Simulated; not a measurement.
# Density of states of amorphous SiO₀.₄₆N₁.₀₃

Amorphous SiO₀.₄₆N₁.₀₃. The cell has 87 atoms. It was melted and quenched with a machine-learned potential, then relaxed with the functional used here. A PBE calculation by the program (a plane-wave cutoff of 420 eV and the Γ point alone). The curves show what each element contributes.

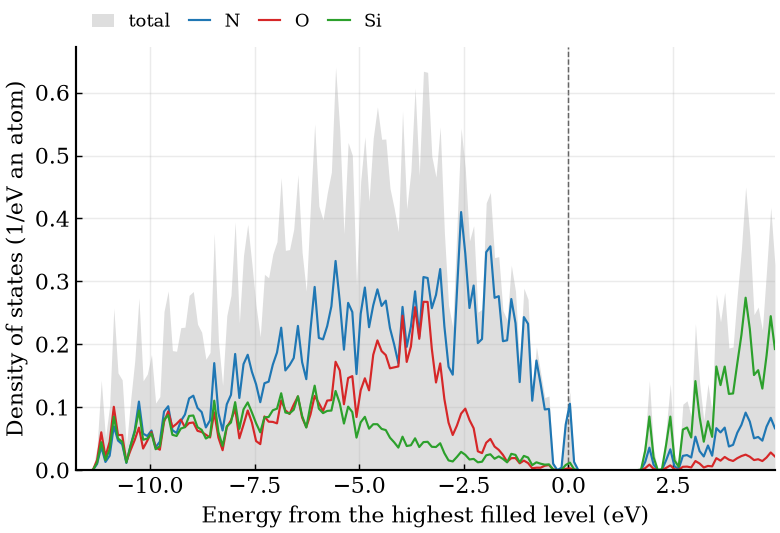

The gap between the highest filled and the lowest empty level is 1.9 eV. Only the Γ point was run; other k-points may narrow this a little. The uppermost 1.5 eV of filled states are mostly N p (about 85 %). Above the gap the curves fall short of the total, since atomic orbitals describe the empty states only in part. Gaps from PBE are as a rule too small. Another cell of the same composition would give somewhat different levels, above all at the edges of the gap, where single levels can stand apart from the rest.

Measured cost: 14 s on 4 threads of Arm Neoverse V2, shared host (SCF and DOS, PBE, Si35N36O16, 87 atoms, k-mesh 1×1×1, cutoff 420 eV).
